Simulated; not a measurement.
# Geometry relaxation, with input and output: CF₃ (charge −1)

- system: CF₃, charge −1
- method: PBE0/def2-SVP, RKS

The geometry comes from this level: PBE0-D4/def2-TZVP. Figures and captions count atoms from 1; the log counts them from 0 in places.

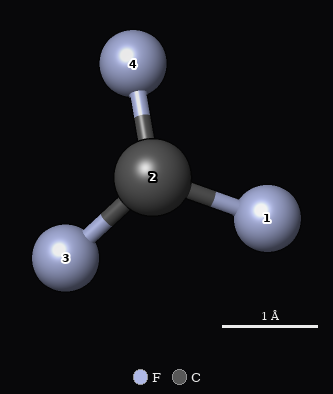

Fig. 1: The input geometry (ball-and-stick view, seen on its broad side; atoms are numbered from 1 in the order of the input). Bond lengths as drawn: C–F 1.31 Å.

**The input**
```yaml
crystal:
  periodic: [false, false, false]
  atoms:
    - {symbol: F, position_ang: [-1.227500, 0.024900, 0.265400]}
    - {symbol: C, position_ang: [-0.039500, -0.059500, -0.286700]}
    - {symbol: F, position_ang: [0.658900, -1.044900, 0.227300]}
    - {symbol: F, position_ang: [0.608100, 1.079500, -0.205900]}
basis:
  gaussian: {orbitals: def2-SVP}
total_charge: -1
hamiltonian: {xc: pbe0}
relax: {}
```

Run as:
```bash
dft run run.yaml --threads 1 --pin off --max-ram 3480MiB --events-out events.jsonl --progress --plain --runs-dir runs
```

**Output**
```
The last accepted step is kept in runs//last_step.txt (removed where the run ends without a failure and the disk answers)
Functional definition: PBE0
  name "PBE0"
  parameter a = 0.25
  parameter kappa = 0.804
  parameter beta = 0.06672455060314922
  exchange = (1 - a)*pbe_x(kappa = kappa, mu = beta*pi^2/3) + a*exact_x
  correlation = pbe_c(beta = beta)
590 factors; integrals over basis functions are off by at most 2.3e-4 eV
mean field evaluation 1: about -9168.0325 eV, gradient 2.1e1 eV
mean field evaluation 2: about -9168.5782 eV, gradient 1.1e1 eV
mean field evaluation 4: about -9168.7589 eV, gradient 5.8e-1 eV
mean field evaluation 8: about -9168.7991 eV, gradient 3.5e-3 eV
mean field -9168.79913443 eV, -336.9471533552 hartree, gradient 2.6e-5 eV, S^2 0.000000; 0 other end points of the search recorded, 0 dependent functions left out
the calculation of the forces begins
reference -9168.79914464 eV, -336.9471537303 hartree; 17, 17 occupied and 39, 39 virtual orbitals, 590 factors
relax step   1: F+E_penalty+E_count = -9168.79913443 eV  Δ(F+E_penalty+E_count) = +0.000e0 eV  max|allowed force component| = 1.115e1 eV/Å  Δτ_max = 0.0000 Å  (23 SCF iters, accepted)
these checks for a lower state are left out or cut short: starts, cluster_reference, orbital_swaps, neighbouring_geometries, increment
590 factors; integrals over basis functions are off by at most 1.2e-4 eV
mean field evaluation 16: about -9170.3053 eV, gradient 1.0e-2 eV
mean field -9170.34723287 eV, -337.0040449233 hartree, gradient 7.3e-6 eV, S^2 0.000000; 0 other end points of the search recorded, 0 dependent functions left out
the calculation of the forces begins
reference -9170.34724197 eV, -337.0040452579 hartree; 17, 17 occupied and 39, 39 virtual orbitals, 590 factors
relax step   2: F+E_penalty+E_count = -9170.34723287 eV  Δ(F+E_penalty+E_count) = -1.548e0 eV  max|allowed force component| = 1.003e0 eV/Å  Δτ_max = 0.1967 Å  (32 SCF iters, accepted)
these checks for a lower state are left out or cut short: starts, cluster_reference, orbital_swaps, neighbouring_geometries, increment
590 factors; integrals over basis functions are off by at most 1.3e-4 eV
mean field -9170.38678840 eV, -337.0054985622 hartree, gradient 7.9e-6 eV, S^2 0.000000; 0 other end points of the search recorded, 0 dependent functions left out
the calculation of the forces begins
reference -9170.38679737 eV, -337.0054988917 hartree; 17, 17 occupied and 39, 39 virtual orbitals, 590 factors
relax step   3: F+E_penalty+E_count = -9170.38678840 eV  Δ(F+E_penalty+E_count) = -3.956e-2 eV  max|allowed force component| = 3.899e-1 eV/Å  Δτ_max = 0.0176 Å  (27 SCF iters, accepted)
these checks for a lower state are left out or cut short: starts, cluster_reference, orbital_swaps, neighbouring_geometries, increment
590 factors; integrals over basis functions are off by at most 1.3e-4 eV
mean field evaluation 32: about -9170.3922 eV, gradient 7.6e-5 eV
mean field -9170.39215278 eV, -337.0056956994 hartree, gradient 8.0e-6 eV, S^2 0.000000; 0 other end points of the search recorded, 0 dependent functions left out
the calculation of the forces begins
reference -9170.39216167 eV, -337.0056960262 hartree; 17, 17 occupied and 39, 39 virtual orbitals, 590 factors
relax step   4: F+E_penalty+E_count = -9170.39215278 eV  Δ(F+E_penalty+E_count) = -5.364e-3 eV  max|allowed force component| = 3.282e-2 eV/Å  Δτ_max = 0.0089 Å  (29 SCF iters, accepted)
these checks for a lower state are left out or cut short: starts, cluster_reference, orbital_swaps, neighbouring_geometries, increment
590 factors; integrals over basis functions are off by at most 1.3e-4 eV
mean field -9170.39208718 eV, -337.0056932888 hartree, gradient 4.3e-6 eV, S^2 0.000000; 0 other end points of the search recorded, 0 dependent functions left out
the calculation of the forces begins
reference -9170.39209606 eV, -337.0056936153 hartree; 17, 17 occupied and 39, 39 virtual orbitals, 590 factors
relax step   5: F+E_penalty+E_count = -9170.39208718 eV  Δ(F+E_penalty+E_count) = +6.560e-5 eV  max|allowed force component| = 7.101e-2 eV/Å  Δτ_max = 0.0023 Å  (22 SCF iters, rejected (line search))
these checks for a lower state are left out or cut short: starts, cluster_reference, orbital_swaps, neighbouring_geometries, increment
590 factors; integrals over basis functions are off by at most 1.3e-4 eV
mean field -9170.39217050 eV, -337.0056963507 hartree, gradient 6.4e-5 eV, S^2 0.000000; 0 other end points of the search recorded, 0 dependent functions left out
the calculation of the forces begins
reference -9170.39217939 eV, -337.0056966773 hartree; 17, 17 occupied and 39, 39 virtual orbitals, 590 factors
relax step   6: F+E_penalty+E_count = -9170.39217050 eV  Δ(F+E_penalty+E_count) = -1.772e-5 eV  max|allowed force component| = 4.224e-4 eV/Å  Δτ_max = 0.0007 Å  (18 SCF iters, accepted)
```

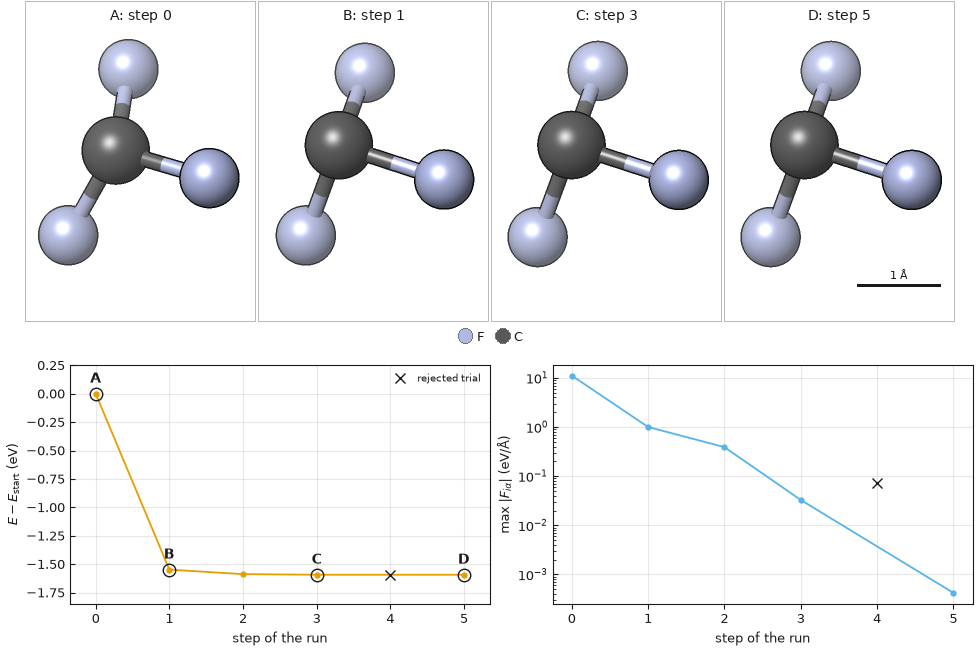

Fig. 2: Frames of the relaxation (ball-and-stick view, seen at a tilt) above the curves, on which the letters mark them (the first geometry is step 0 here and step 1 in the log).

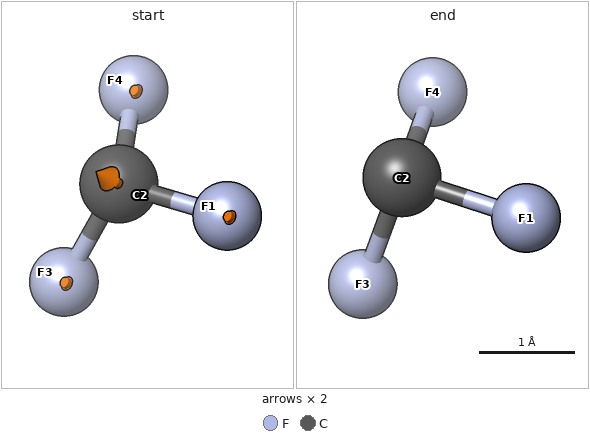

Fig. 3: Before (left) and after (right) the relaxation, at one scale (ball-and-stick view, seen at a tilt). The orange arrows give the displacements, magnified 2 times. The largest move after the best rigid fit is that of C2, 0.21 Å. Largest moves by element: C 0.21 Å, F 0.07 Å. Among the contacts that change: C2–F3 1.313 → 1.419 Å. Among the angles that change: F1–C2–F3 111.4° → 99.6°. Over 5 geometry steps the energy falls by 1.593 eV. The largest force component goes from 11 to 0.00042 eV/Å. The line search rejected the trial step at point 4 (counted from 0) and went back. (Atoms are counted from 1 in the order of the input.)

```
590 factors; integrals over basis functions are off by at most 1.3e-4 eV
mean field -9170.39217050 eV, -337.0056963507 hartree, gradient 6.4e-5 eV, S^2 0.000000; 1 other end points of the search recorded, 0 dependent functions left out
the calculation of the forces begins
reference -9170.39217939 eV, -337.0056966773 hartree; 17, 17 occupied and 39, 39 virtual orbitals, 590 factors
Total energy: -9170.39217939 eV, -337.0056966773 hartree
Atom 0 at    -1.218099     0.038645     0.332077 Å, force     0.000130    -0.000016     0.000119 eV/Å
Atom 1 at    -0.067034    -0.100887    -0.486771 Å, force    -0.000080     0.000040    -0.000422 eV/Å
Atom 2 at     0.667924    -1.031001     0.294018 Å, force    -0.000022     0.000073     0.000173 eV/Å
Atom 3 at     0.617210     1.093244    -0.139224 Å, force    -0.000028    -0.000097     0.000130 eV/Å
Dipole moment:     0.042606     0.064101     0.309340 e Å
```

**Trajectory as extended XYZ (Å, eV, eV/Å), 6 frames, from step=1 to step=6**
```
4
Properties=species:S:1:pos:R:3:forces:R:3 step=1 energy=-9168.79913
F    -1.2275    0.0249    0.2654   -2.2859   0.7802   4.0984
C    -0.0395   -0.0595   -0.2867   -1.5369  -2.3058 -11.1473
F     0.6589   -1.0449    0.2273    1.9691  -1.6353   4.0148
F     0.6081    1.0795   -0.2059    1.8537   3.1609   3.0341
4
Properties=species:S:1:pos:R:3:forces:R:3 step=2 energy=-9170.34723
F    -1.1928    0.0380    0.3255   -0.9678   0.0722   0.4731
C    -0.0658   -0.0990   -0.4776   -0.1383  -0.2058  -1.0029
F     0.6541   -1.0095    0.2882    0.5734  -0.8026   0.4429
F     0.6044    1.0705   -0.1360    0.5327   0.9363   0.0869
4
Properties=species:S:1:pos:R:3:forces:R:3 step=3 energy=-9170.38679
F    -1.2098    0.0383    0.3294   -0.3060   0.0279   0.1742
C    -0.0664   -0.1000   -0.4823   -0.0540  -0.0800  -0.3899
F     0.6633   -1.0240    0.2916    0.1866  -0.2517   0.1647
F     0.6129    1.0857   -0.1386    0.1733   0.3038   0.0509
4
Properties=species:S:1:pos:R:3:forces:R:3 step=4 energy=-9170.39215
F    -1.2184    0.0386    0.3319    0.0047   0.0021   0.0105
C    -0.0669   -0.1008   -0.4861   -0.0046  -0.0065  -0.0328
F     0.6680   -1.0313    0.2938   -0.0002   0.0049   0.0107
F     0.6173    1.0934   -0.1395    0.0001  -0.0005   0.0116
4
Properties=species:S:1:pos:R:3:forces:R:3 step=5 energy=-9170.39209 accepted=F
F    -1.2174    0.0387    0.3325   -0.0112  -0.0047  -0.0226
C    -0.0672   -0.1012   -0.4883    0.0098   0.0145   0.0710
F     0.6677   -1.0304    0.2945    0.0010  -0.0118  -0.0229
F     0.6170    1.0928   -0.1386    0.0005   0.0019  -0.0255
4
Properties=species:S:1:pos:R:3:forces:R:3 step=6 energy=-9170.39217
F    -1.2181    0.0386    0.3321    0.0001   0.0000   0.0001
C    -0.0670   -0.1009   -0.4868   -0.0001   0.0000  -0.0004
F     0.6679   -1.0310    0.2940    0.0000   0.0001   0.0002
F     0.6172    1.0932   -0.1392    0.0000  -0.0001   0.0001
```

**Results in brief**

| quantity | value |
| --- | --- |
| outcome | converged |
| total energy | −337.005697 hartree |
| basis functions | 56 |
| largest force | 0.000 eV/Å |
| SCF solution under orbital rotations | stable |
| hardware | 1 thread of Intel Xeon @ 2.50GHz (Skylake/Cascade Lake), 12 GiB of memory available, shared host |
| wall time | 9.3 s |
| peak memory | 0.12 GiB |
